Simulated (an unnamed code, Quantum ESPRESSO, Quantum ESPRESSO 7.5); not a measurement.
# Work function of Os(0001), 4 layers, one monolayer of O on fcc sites

How much energy does it take to lift an electron out of Os(0001), 4 layers, one monolayer of O on fcc sites, and how far do the settings matter?

Calculated with Quantum ESPRESSO 7.5; plane-wave DFT, PBE, GBRV ultrasoft pseudopotentials (geometry and cross-check by the unnamed code with PAW datasets; geometry under PBE).

**1. Set-up**

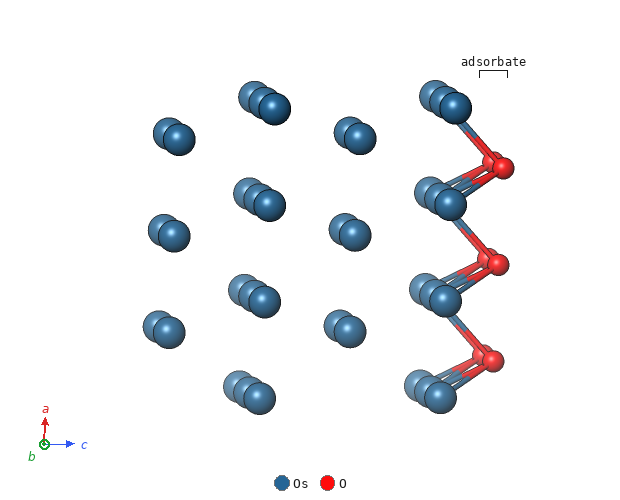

The cell as given, from the side, with the c axis across the page (osmium blue, oxygen red). 3×2×1 cells are drawn. Bonds to atoms that aren't drawn are left out. Some periodic images of atoms are drawn too.

The cell holds 5 atoms: 4 Os and 1 O. Its edges and angles: a = 2.740 Å, b = 2.740 Å, c = 25.490 Å, α = 90.0°, β = 90.0°, γ = 60.0°. It derives from Os. Vacuum lies along c.

This run has no spin polarisation, although Os can carry a moment. A spin-polarised state was not tried and may lie lower.

**2. Relaxation with the unnamed code**

The geometry comes first, from a plane-wave PAW code, so that the later runs on this slab share one structure.

Contents of input.yaml:

```yaml
crystal:
  lattice:
    - [2.74, 0.0, 0.0]
    - [1.37, 2.3729096064, 0.0]
    - [0.0, 0.0, 25.48969]
  atoms:
    - { symbol: Os, position: [0.6666666667, 0.6666666667, 0.3256218495] }
    - { symbol: Os, position: [0.0, 0.0, 0.4104887113] }
    - { symbol: Os, position: [0.6666666667, 0.6666666667, 0.4953555732] }
    - { symbol: Os, position: [0.0, 0.0, 0.580222435] }
    - { symbol: O, position: [0.3333333333, 0.3333333333, 0.6344055445] }
kpoints:
  mp_grid: { grid: [12, 12, 1] }
hamiltonian:
  xc: pbe
scf:
  occupations: { method: fermi_dirac, width: 0.1 }
  convergence: { dr2_threshold: 1.0e-08 }
efield:
  axis: 3
  dipole_correction: true
  ramp_position: 0.97
  ramp_width: 0.04
relax:
  f_tol: 0.01
  constraints: [{ sites: [0, 1] }]
output:
  write_potential: true
  write_density: true
  volumetric_format: npy
```

The run is started by

```sh
$ dft run input.yaml --threads 4 --pin off --max-ram 8192MiB --backend cpu --events-out ev --progress --plain --runs-dir out
```

Numbers of over 12 decimals in the logs are rounded to 6 here.

What it wrote:

```text
Engine: dft, aarch64-unknown-linux-gnu
Pseudopotentials: kind: paw
Pseudopotential: Os, paw, valence charge 16, recommended cutoff 420 eV (normal), Os.paw
Pseudopotential: O, paw, valence charge 6, recommended cutoff 420 eV (normal), O.paw
Functional definition: PBE
  parameter kappa = 0.804
  parameter beta = 0.066725
  exchange = pbe_x(kappa = kappa, mu = beta*pi^2/3)
  correlation = pbe_c(beta = beta)
Crystal: 5 atoms, lattice volume = 165.728 Å³
Basis set: ecut = 420 eV, 3235 PW (Γ), exchange–correlation on 40×40×360 points (8 copies of the dense FFT grid, shifted against one another)
Bands: 42, of which v1, the nominal top of the filled ones, is band 35 counted from 1 (34 counted from 0)
Symmetry: 6 space group operations
Space group: P3m1 (ITA 156), of the structure as read, at distance tolerance 5.5e-5 Å
k-points: 19 of 144 (time reversal used)
Non-local potential: Os, projectors of the file, l = 0: 3, l = 1: 2, l = 2: 2, l = 3: 1
Non-local potential: O, projectors of the file, l = 0: 2, l = 1: 2, l = 2: 1
PAW form: soft (Blöchl's): semilocal exchange-correlation on the pseudo side does not see the compensation charge
PAW one-centre angular grid: Os, 590 points (default); XC on 64 Gauss nodes
PAW one-centre angular grid: O, 110 points (default); XC on 64 Gauss nodes
Initial density: superposition of atomic densities (neutral atoms: chi_scale 0, normalization atom), corrected by the library's trained network
Initial wavefunctions: pseudopotential atomic-orbital guess
Functional: x = pbe(κ = 0.804, μ = 0.219515), c = pbe(β = 0.066725)
SCF iter   1: F=—  HF=-46102.536874 eV  |F-HF|=—  |Δ(HF+E_count)|=         —  Δρ=8.79e-3  dr2=7.26e-1  ethr=1.77e-3  p=-0.052 e·Å  D=-5.64e-2 V/Å  ΔV_dip=1.44 eV  dr2_dipole=1.75e-1  V_vac-E_F(+/−)=6.86/5.43 eV  ⟨swp⟩=8.9  Hψ=4110  notcnv=0
efield: sawtooth ramp at fractional position 0.9700 (set: `efield.ramp_position`, or a place that a band, a saddle search or an elastic batch's reference lends), width 0.0400; the density the first Hamiltonian is built on has a dipole p = -0.052 e·Å; the dipole correction subtracts the counter field D = -5.64e-2 V/Å, which shifts the + side's vacuum level by +1.44 eV against the − side's; the planar-averaged density in the ramp window peaks in size at 4.5e-5 e/Å³
preconditioner: auto → LDOS  [metal: Δε(μ)=0.048 eV  Ē_g=6.641 eV  σ=0.100 eV  W_gap=0.12  n_scr=18 (ndim 8)  ℏωp=17.8 eV  f_vac=0.573  D(μ)=2.96/eV (n_scr^D=14)  β→1.0]
SCF iter   2: F=—  HF=-46102.532939 eV  |F-HF|=—  |Δ(HF+E_count)|=   3.94e-3  Δρ=3.90e-3  dr2=4.91e-2  ethr=1.04e-3  p=-0.053 e·Å  D=-5.79e-2 V/Å  ΔV_dip=1.48 eV  dr2_dipole=1.41e-3  V_vac-E_F(+/−)=6.90/5.43 eV  ⟨swp⟩=2.2  Hψ=1116  notcnv=0
SCF iter   3: F=—  HF=-46102.527531 eV  |F-HF|=—  |Δ(HF+E_count)|=   5.41e-3  Δρ=7.89e-4  dr2=2.67e-3  ethr=7.01e-5  p=-0.053 e·Å  D=-5.74e-2 V/Å  ΔV_dip=1.46 eV  dr2_dipole=2.31e-4  V_vac-E_F(+/−)=6.92/5.46 eV  ⟨swp⟩=2.3  Hψ=1226  notcnv=0
SCF iter   4: F=—  HF=-46102.527395 eV  |F-HF|=—  |Δ(HF+E_count)|=   1.36e-4  Δρ=2.54e-4  dr2=3.58e-4  ethr=3.81e-6  p=-0.053 e·Å  D=-5.81e-2 V/Å  ΔV_dip=1.48 eV  dr2_dipole=2.29e-5  V_vac-E_F(+/−)=6.92/5.44 eV  ⟨swp⟩=2.7  Hψ=1589  notcnv=0
SCF iter   5: F=—  HF=-46102.527359 eV  |F-HF|=—  |Δ(HF+E_count)|=   3.63e-5  Δρ=7.70e-5  dr2=1.85e-5  ethr=5.12e-7  p=-0.053 e·Å  D=-5.81e-2 V/Å  ΔV_dip=1.48 eV  dr2_dipole=2.14e-6  V_vac-E_F(+/−)=6.93/5.44 eV  ⟨swp⟩=2.5  Hψ=1300  notcnv=0
SCF iter   6: F=—  HF=-46102.527348 eV  |F-HF|=—  |Δ(HF+E_count)|=   1.15e-5  Δρ=2.43e-5  dr2=1.29e-6  ethr=2.65e-8  p=-0.053 e·Å  D=-5.82e-2 V/Å  ΔV_dip=1.48 eV  dr2_dipole=1.20e-8  V_vac-E_F(+/−)=6.92/5.44 eV  ⟨swp⟩=3.0  Hψ=1510  notcnv=0
SCF iter   7: F=—  HF=-46102.527364 eV  |F-HF|=—  |Δ(HF+E_count)|=   1.64e-5  Δρ=8.69e-6  dr2=1.85e-7  ethr=1.85e-9  p=-0.053 e·Å  D=-5.82e-2 V/Å  ΔV_dip=1.48 eV  dr2_dipole=2.85e-8  V_vac-E_F(+/−)=6.92/5.44 eV  ⟨swp⟩=3.1  Hψ=1686  notcnv=0
SCF iter   8: F=—  HF=-46102.527364 eV  |F-HF|=—  |Δ(HF+E_count)|=   1.78e-7  Δρ=3.03e-6  dr2=4.22e-8  ethr=2.64e-10  p=-0.053 e·Å  D=-5.82e-2 V/Å  ΔV_dip=1.48 eV  dr2_dipole=1.72e-9  V_vac-E_F(+/−)=6.92/5.44 eV  ⟨swp⟩=2.7  Hψ=1425  notcnv=0
SCF iter   9: F=-46102.527364 eV  HF=-46102.527364 eV  |F-HF|=9.30e-9  |Δ(HF+E_count)|=   5.41e-8  Δρ=1.21e-6  dr2=4.65e-9  ethr=1.43e-11  p=-0.053 e·Å  D=-5.82e-2 V/Å  ΔV_dip=1.48 eV  dr2_dipole=8.23e-10  V_vac-E_F(+/−)=6.92/5.44 eV  ⟨swp⟩=11.2  Hψ=6078  notcnv=0
SCF 1 converged in 9 iterations: F = -46102.527364 eV  dr2 = 4.65e-9
  greatest PAW one-centre occupation: 1.000 electrons in one spin orbital (limit 2), on the Os atom at site 3 (counted from 0), in its partial waves of l = 0
relax step   1: F+E_penalty+E_count = -46102.52736419 eV  Δ(F+E_penalty+E_count) = +0.000e0 eV  max|allowed force component| = 2.792e0 eV/Å  Δτ_max = 0.0000 Å  (9 SCF iters, accepted)
Initial density: handed on by an earlier stage of this run
Initial wavefunctions: those handed on with the density
iter 1 solved again at ethr=2.14e-3 eV; its pass at ethr=3.10e-3 eV (dr2=1.50e0 eV) is discarded
SCF iter   1: F=—  HF=-46102.718871 eV  |F-HF|=—  |Δ(HF+E_count)|=         —  Δρ=1.66e-2  dr2=1.39e0  ethr=2.14e-3  p=-0.053 e·Å  D=-5.82e-2 V/Å  ΔV_dip=1.48 eV  dr2_dipole=6.09e-1  V_vac-E_F(+/−)=6.88/5.39 eV  ⟨swp⟩=1.0  Hψ=3228  notcnv=0
efield: sawtooth ramp at fractional position 0.9700 (set: `efield.ramp_position`, or a place that a band, a saddle search or an elastic batch's reference lends), width 0.0400; the density the first Hamiltonian is built on has a dipole p = -0.053 e·Å; the dipole correction subtracts the counter field D = -5.82e-2 V/Å, which shifts the + side's vacuum level by +1.48 eV against the − side's; the planar-averaged density in the ramp window peaks in size at 5.0e-6 e/Å³
preconditioner: auto → LDOS  [metal: Δε(μ)=0.219 eV  Ē_g=6.659 eV  σ=0.100 eV  W_gap=0.43  n_scr=18 (ndim 8)  ℏωp=17.8 eV  f_vac=0.567  D(μ)=2.80/eV (n_scr^D=14)  β→1.0]
SCF iter   2: F=—  HF=-46102.691303 eV  |F-HF|=—  |Δ(HF+E_count)|=   2.76e-2  Δρ=5.70e-3  dr2=4.26e-1  ethr=1.99e-3  p=-0.026 e·Å  D=-2.84e-2 V/Å  ΔV_dip=0.72 eV  dr2_dipole=1.53e-1  V_vac-E_F(+/−)=6.19/5.47 eV  ⟨swp⟩=2.2  Hψ=1286  notcnv=0
SCF iter   3: F=—  HF=-46102.672890 eV  |F-HF|=—  |Δ(HF+E_count)|=   1.84e-2  Δρ=1.58e-3  dr2=1.23e-2  ethr=6.08e-4  p=-0.032 e·Å  D=-3.45e-2 V/Å  ΔV_dip=0.88 eV  dr2_dipole=3.35e-4  V_vac-E_F(+/−)=6.35/5.47 eV  ⟨swp⟩=2.1  Hψ=1243  notcnv=0
[...]
SCF iter   4: F=—  HF=-46102.688234 eV  |F-HF|=—  |Δ(HF+E_count)|=   4.31e-4  Δρ=4.50e-4  dr2=1.10e-3  ethr=3.00e-6  p=-0.027 e·Å  D=-2.96e-2 V/Å  ΔV_dip=0.75 eV  dr2_dipole=1.64e-5  V_vac-E_F(+/−)=6.22/5.47 eV  ⟨swp⟩=3.0  Hψ=1727  notcnv=0
SCF iter   5: F=—  HF=-46102.687999 eV  |F-HF|=—  |Δ(HF+E_count)|=   2.35e-4  Δρ=1.57e-4  dr2=5.15e-5  ethr=1.25e-6  p=-0.027 e·Å  D=-2.99e-2 V/Å  ΔV_dip=0.76 eV  dr2_dipole=2.12e-6  V_vac-E_F(+/−)=6.23/5.47 eV  ⟨swp⟩=2.0  Hψ=1142  notcnv=0
SCF iter   6: F=—  HF=-46102.687948 eV  |F-HF|=—  |Δ(HF+E_count)|=   5.13e-5  Δρ=3.15e-5  dr2=1.32e-6  ethr=5.84e-8  p=-0.027 e·Å  D=-3.00e-2 V/Å  ΔV_dip=0.76 eV  dr2_dipole=5.07e-8  V_vac-E_F(+/−)=6.23/5.47 eV  ⟨swp⟩=2.7  Hψ=1531  notcnv=0
SCF iter   7: F=—  HF=-46102.687973 eV  |F-HF|=—  |Δ(HF+E_count)|=   2.52e-5  Δρ=1.18e-5  dr2=1.96e-7  ethr=1.50e-9  p=-0.027 e·Å  D=-3.00e-2 V/Å  ΔV_dip=0.76 eV  dr2_dipole=2.90e-10  V_vac-E_F(+/−)=6.23/5.47 eV  ⟨swp⟩=2.9  Hψ=1559  notcnv=0
SCF iter   8: F=—  HF=-46102.687973 eV  |F-HF|=—  |Δ(HF+E_count)|=   2.05e-7  Δρ=2.00e-6  dr2=1.80e-8  ethr=2.23e-10  p=-0.027 e·Å  D=-3.00e-2 V/Å  ΔV_dip=0.76 eV  dr2_dipole=6.73e-9  V_vac-E_F(+/−)=6.23/5.46 eV  ⟨swp⟩=2.8  Hψ=1408  notcnv=0
SCF iter   9: F=-46102.687973 eV  HF=-46102.687973 eV  |F-HF|=1.24e-9  |Δ(HF+E_count)|=   1.42e-8  Δρ=6.71e-7  dr2=1.95e-9  ethr=1.14e-11  p=-0.027 e·Å  D=-3.00e-2 V/Å  ΔV_dip=0.76 eV  dr2_dipole=3.29e-10  V_vac-E_F(+/−)=6.23/5.46 eV  ⟨swp⟩=10.2  Hψ=5843  notcnv=0
SCF 3 converged in 9 iterations: F = -46102.687973 eV  dr2 = 1.95e-9
relax step   3: F+E_penalty+E_count = -46102.68797322 eV  Δ(F+E_penalty+E_count) = -1.703e-2 eV  max|allowed force component| = 4.885e-1 eV/Å  Δτ_max = 0.1427 Å  (9 SCF iters, accepted)
[...]
relax step   4: F+E_penalty+E_count = -46102.69649629 eV  Δ(F+E_penalty+E_count) = -8.523e-3 eV  max|allowed force component| = 1.075e-2 eV/Å  Δτ_max = 0.0462 Å  (8 SCF iters, accepted)
[...]
relax step   5: F+E_penalty+E_count = -46102.69648397 eV  Δ(F+E_penalty+E_count) = +1.232e-5 eV  max|allowed force component| = 1.989e-2 eV/Å  Δτ_max = 0.0040 Å  (6 SCF iters, rejected (line search))
SCF iter   1: F=—  HF=-46102.696518 eV  |F-HF|=—  |Δ(HF+E_count)|=         —  Δρ=2.36e-4  dr2=5.18e-5  ethr=5.94e-7  p=-0.030 e·Å  D=-3.24e-2 V/Å  ΔV_dip=0.83 eV  dr2_dipole=1.83e-6  V_vac-E_F(+/−)=6.29/5.47 eV  ⟨swp⟩=2.7  Hψ=1571  notcnv=0
efield: sawtooth ramp at fractional position 0.9700 (set: `efield.ramp_position`, or a place that a band, a saddle search or an elastic batch's reference lends), width 0.0400; the density the first Hamiltonian is built on has a dipole p = -0.030 e·Å; the dipole correction subtracts the counter field D = -3.24e-2 V/Å, which shifts the + side's vacuum level by +0.83 eV against the − side's; the planar-averaged density in the ramp window peaks in size at 5.2e-6 e/Å³
preconditioner: auto → LDOS  [metal: Δε(μ)=0.199 eV  Ē_g=6.776 eV  σ=0.100 eV  W_gap=0.40  n_scr=18 (ndim 8)  ℏωp=17.8 eV  f_vac=0.572  D(μ)=2.74/eV (n_scr^D=14)  β→1.0]
SCF iter   2: F=—  HF=-46102.696512 eV  |F-HF|=—  |Δ(HF+E_count)|=   5.37e-6  Δρ=1.03e-4  dr2=3.02e-5  ethr=7.40e-8  p=-0.030 e·Å  D=-3.23e-2 V/Å  ΔV_dip=0.82 eV  dr2_dipole=1.24e-6  V_vac-E_F(+/−)=6.29/5.47 eV  ⟨swp⟩=3.1  Hψ=1669  notcnv=0
SCF iter   3: F=—  HF=-46102.696508 eV  |F-HF|=—  |Δ(HF+E_count)|=   3.94e-6  Δρ=2.96e-5  dr2=4.39e-6  ethr=4.31e-8  p=-0.030 e·Å  D=-3.24e-2 V/Å  ΔV_dip=0.83 eV  dr2_dipole=4.04e-8  V_vac-E_F(+/−)=6.29/5.47 eV  ⟨swp⟩=2.0  Hψ=1164  notcnv=0
SCF iter   4: F=—  HF=-46102.696508 eV  |F-HF|=—  |Δ(HF+E_count)|=   2.20e-7  Δρ=1.08e-5  dr2=2.34e-7  ethr=6.26e-9  p=-0.030 e·Å  D=-3.24e-2 V/Å  ΔV_dip=0.83 eV  dr2_dipole=9.72e-10  V_vac-E_F(+/−)=6.29/5.47 eV  ⟨swp⟩=2.9  Hψ=1483  notcnv=0
SCF iter   5: F=-46102.696508 eV  HF=-46102.696508 eV  |F-HF|=2.00e-8  |Δ(HF+E_count)|=   3.99e-9  Δρ=1.82e-6  dr2=6.45e-9  ethr=1.43e-11  p=-0.030 e·Å  D=-3.24e-2 V/Å  ΔV_dip=0.83 eV  dr2_dipole=2.67e-11  V_vac-E_F(+/−)=6.29/5.47 eV  ⟨swp⟩=9.9  Hψ=6892  notcnv=0
SCF 6 converged in 5 iterations: F = -46102.696508 eV  dr2 = 6.45e-9
relax step   6: F+E_penalty+E_count = -46102.69650825 eV  Δ(F+E_penalty+E_count) = -1.196e-5 eV  max|allowed force component| = 1.882e-4 eV/Å  Δτ_max = 0.0018 Å  (5 SCF iters, accepted)
NSCF: frozen V_eff on 19 k-points
the band table was solved once a step of the walk had ended and its energy, with any forces and stress, was formed, with the checks that follow a solve (3803 applications of the Hamiltonian). They found nothing against the state; the energy, forces and stress were not computed again (output.eigenvalues in the input reference)
WARN: The output density's exchange-correlation potential varies sharply where the density is thin. Do not read a vacuum level from v_tot or v_xc, or from such a field of the output density. On a cell that repeats whose density bears no net charge and no dipole along the vacuum's axis use v_es (v_loc + v_h of the components); under efield.dipole_correction with no amplitude use v_es + v_field, which holds any externa [...]
SCF converged after 5 iterations
Free energy (F): -46102.696508 eV
Harris-Foulkes:  -46102.696508 eV  (|F-HF|=2.00e-8)
Internal energy: -46102.604311 eV  (E = F + TS)
E sigma→0 (E₀):  -46102.650409 eV
Entropy (-TS):   -0.092198 eV (-18.440 meV/atom)
Fermi energy:    5.545063 eV
Dipole field:    D = -0.032401 V/Å  (p = -0.029675 e·Å, saw-weighted, corrected)
Work function:   Φ+ = 6.2943 eV   Φ− = 5.4685 eV
Levels:          The Fermi level and band energies are counted from a zero that moves with the ramp; work functions are not
--- Per-component energies (eV) ---
  E_band       = -1597.727410
  E_kinetic    = 2417.706795
  E_local      = -119023.558512  (includes V_loc(G=0)·N_el)
  E_nonlocal   = 39.722860
  E_hartree    = 58533.862910
  E_xc         = -1137.442317
  E_vxc        = -1226.081503  (∫ρ·V_xc dr)
  E_paw        = -36204.015659  (= ΣΔE_a)
  E_vpaw       = -872.057410  (= ΣTr[D̂ρ^β])
  E_aug_tail   = 0.002053  (compensation charges beyond the density's cutoff)
  E_efield     = 0.000481  (sawtooth field / dipole correction)
  E_vefield    = -1.182731  (∫n·V_field dr)
  E_ewald      = 49271.117077
  E_smearing   = -0.092198  (= −TS)
  E_closure    = -0.000000  (closes the sum)
  Σ components = -46102.696508   (vs F -46102.696508, Δ=0.00e0)
--- Forces (eV/Å), atoms counted from 1 ---
  atom   1  Os     0.00000000    -0.00000000     0.88060454
  atom   2  Os    -0.00000000     0.00000000    -0.88111891
  atom   3  Os    -0.00000000    -0.00000000     0.00018820
  atom   4  Os     0.00000000     0.00000000     0.00016941
  atom   5  O      0.00000000     0.00000000     0.00016826
  max |Σ_I F_I| component: 1.15e-5 eV/Å
--- Band table (eV; the first three rows and the last of 19) ---
  k-point 0: bands = [... 31 lower, 3.3334, 3.3473, 3.8679, 3.8679, 4.8080, 4.8080, 5.4899, 6.0814, ... 3 higher]
  k-point 1: bands = [... 31 lower, 3.4595, 3.4908, 3.7282, 3.8916, 4.5859, 4.7866, 5.1347, 6.0904, ... 3 higher]
  k-point 2: bands = [... 31 lower, 3.3295, 3.6128, 3.6193, 4.1340, 4.3536, 4.8721, 5.1320, 6.0990, ... 3 higher]
  k-point 18: bands = [... 31 lower, 4.0005, 4.4458, 5.2089, 5.9712, 6.2568, 6.4696, 7.2006, 7.3817, ... 3 higher]
--- Relaxed structure (6 steps of the walk, 5 accepted, 0 SCFs on fresh bases) ---
  F+E_penalty+E_count = -46102.69650825 eV   max|allowed force component| = 1.882e-4 eV/Å
  atoms:
    - { symbol: Os, position: [0.666667, 0.666667, 0.3256218495] }
    - { symbol: Os, position: [-1.850371707762447e-17, -1.850371707762447e-17, 0.4104887113] }
    - { symbol: Os, position: [0.666667, 0.666667, 0.494809] }
    - { symbol: Os, position: [-1.5118650221715313e-17, -1.8503717077624468e-17, 0.585139] }
    - { symbol: O, position: [0.333333, 0.333333, 0.634974] }
```

Wall time 16 s (4 threads of Arm Neoverse V2, shared host); peak memory 0.48 GiB; 61 s of CPU time.

Step by step:

```csv
step,energy less that of the first step (eV),largest force component (eV/Å)
1,0.0000,2.7917
2,-0.1436,0.6563
3,-0.1606,0.4885
4,-0.1691,0.0107
5,-0.1691,0.0199
6,-0.1691,0.0002
```

Relaxation step 5 was tried and not accepted.

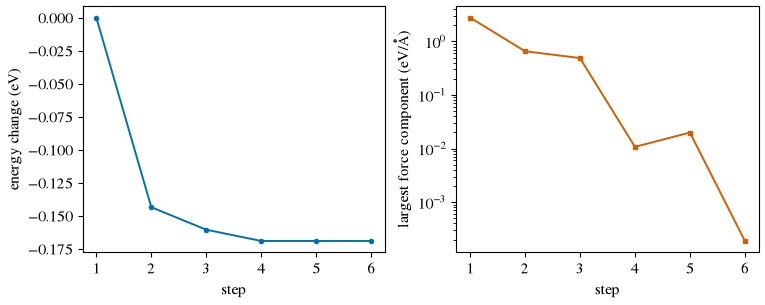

Energy and largest force along the relaxation.

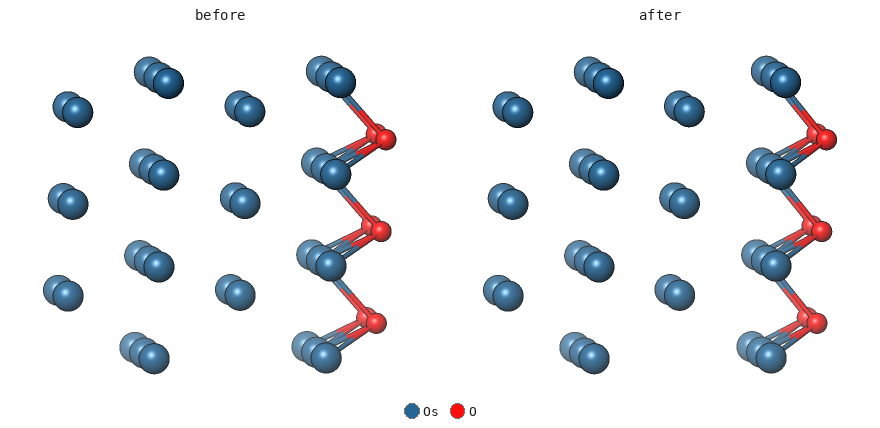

The structure before and after the relaxation, drawn at the same scale. Bonds to atoms that aren't drawn are left out.

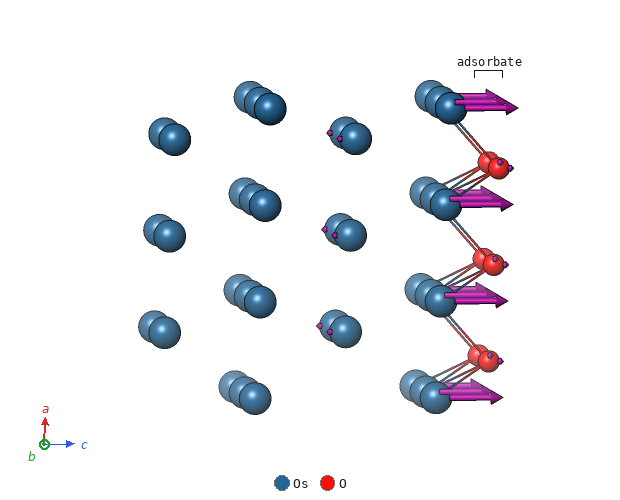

Displacements in the relaxation, exaggerated; the longest in the cell stands for 0.13 Å. Bonds to atoms that aren't drawn are left out. 3×2×1 cells are drawn. Some periodic images of atoms are drawn too.

The atoms that moved most (Å):

```csv
atom,dx,dy,dz,length
Os4,0.000,0.000,0.125,0.125
O5,0.000,0.000,0.014,0.014
Os3,0.000,0.000,-0.014,0.014
```

Final coordinates:

```xyz
5
Lattice="2.7400 0.0000 0.0000 1.3700 2.3729 0.0000 0.0000 0.0000 25.4897" Properties=species:S:1:pos:R:3
Os    2.7400    1.5819    8.3000
Os    0.0000    0.0000   10.4632
Os    2.7400    1.5819   12.6125
Os    0.0000    0.0000   14.9150
O     1.3700    0.7910   16.1853
```

The relaxation lowers the energy by 34 meV an atom. Held were the atoms numbered 1 and 2; the forces quoted are those on the free ones.

Numbers from this step:

* free energy: -46102.6965 eV
* energy at zero smearing: -46102.6504 eV
* smearing term TS: 0.09220 eV
* Fermi energy: 5.545 eV
* symmetry operations: 6
* work function of the upper face: 6.294 eV
* work function of the lower face: 5.468 eV
* dipole along the normal: -0.02968 e·Å

(Part 1 of 6 ends here.)

[Logs are printed without paths, hosts, clocks, repeated set-up lines and the standing remarks that a program may print on its own settings, such as how far it seeks lower states.]

[Hosts, paths, dates, database ids (printed as entryN), source tags and the programs' standing remarks are cut or masked in the printed files.]

[Maps of the electrostatic potential energy from the unnamed code leave out the sawtooth potential of an applied field or a dipole correction, so their vacuum need not be flat; planar profiles and work functions include it.]
